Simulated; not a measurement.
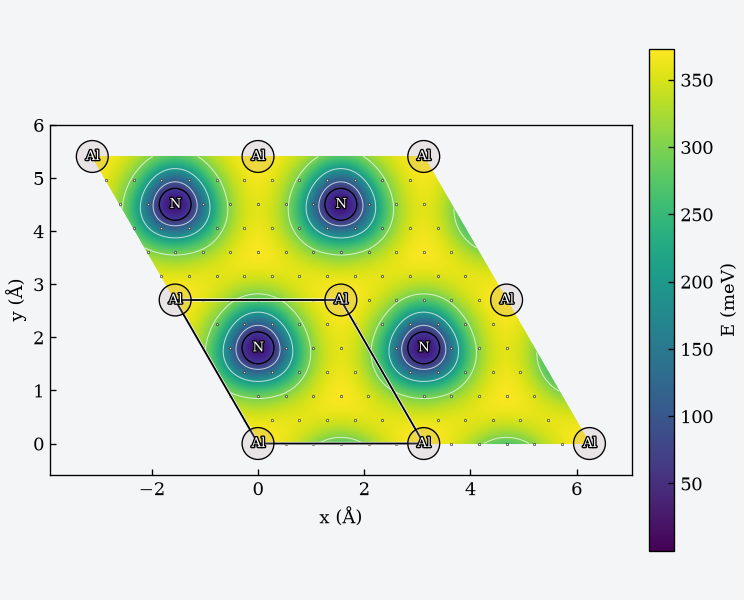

Si on a two-dimensional sheet of AlN of the honeycomb type (2 atoms of substrate and one adsorbate in a 1 × 1 cell). Si is moved over the surface cell; relaxed at each place: the height of the adsorbate's atoms; substrate rigid; the origin of the map has the adsorbate above Al1. Places are given modulo a cell vector. The map is drawn in real space over the plane of the surface. Grid: 6 × 6 points; 10 points were computed and 26 follow by symmetry. All energies are given in meV relative to the lowest grid point. With one adsorbate in each 1 × 1 cell, its nearest image is 3.1 Å away, so neighbouring adsorbates interact. The calculation used DFT PBE+D3(BJ), scalar-relativistic, plane waves, PAW. Settings: cutoff 420 eV, k-mesh 9×9×1, gaussian smearing 0.05 eV, spin-polarised.

The picture shows a smooth colour map with a few white contour lines, dots at the grid points, labelled circles for the atoms of the top layer, the outline of one cell of the 2 × 2 shown. Between grid points the surface is interpolated.

The lowest grid point is at the top site over a surface N atom, (2/6, 4/6) of the cell vectors. It is the only kind of minimum in the scanned range. The highest grid point, the top site over a surface Al atom, (0/6, 0/6) of the cell vectors, lies 373 meV above the lowest. On the interpolated surface the easiest way out of the lowest well to its copy in the next cell or period passes a barrier of about 360 meV. At the lowest point the adsorbate has 1 N at 2.27 Å as nearest neighbours, at the highest 1 Al at 3.15 Å. Its relaxed height above the top atom is 2.27 Å at the lowest and 3.15 Å at the highest point.

The system is changed to Si on a two-dimensional sheet of AlP of the honeycomb type (2 atoms of substrate and one adsorbate in a 1 × 1 cell); all else is set up alike. With one adsorbate in each 1 × 1 cell, its nearest image is 3.9 Å away, so neighbouring adsorbates interact.

What does this change do to the map?

Answer. The lowest place stays at the top site over a surface P atom, (2/6, 4/6) of the cell vectors. The span from the lowest to the highest grid point grows from 373 to 831 meV. The easiest pass out of the lowest well goes from about 360 to about 430 meV on the interpolated surfaces. In the new map: at the lowest point the adsorbate has 1 P at 2.34 Å as nearest neighbours, at the highest 1 Al at 2.52 Å. Its relaxed height above the top atom is 2.33 Å at the lowest and 2.52 Å at the highest point.

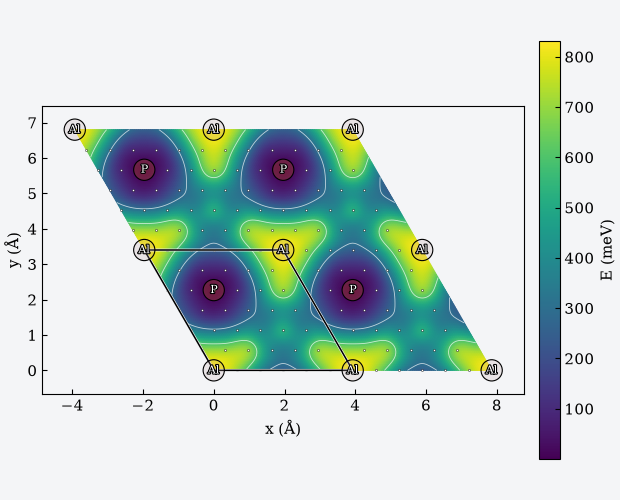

The map after the change, on a colour scale of its own. In the figure: a smooth colour map with a few white contour lines, dots at the grid points, labelled circles for the atoms of the top layer, the outline of one cell of the 2 × 2 shown. Between grid points the surface is interpolated.

PAW datasets: the set soft_1.

Time and hardware: of two timed runs behind this (inputs of 3 atoms), the shorter needed 6.3 min of wall time and the longer 15 min, on one thread of Arm Neoverse V1 or Intel Xeon Platinum 8488C (Sapphire Rapids). Launch command: `dft run input.yaml --threads 1 --pin off --max-ram 3072MiB --backend cpu --events-out ev --progress --plain --runs-dir out`. The hosts were shared, and the program was a development build.
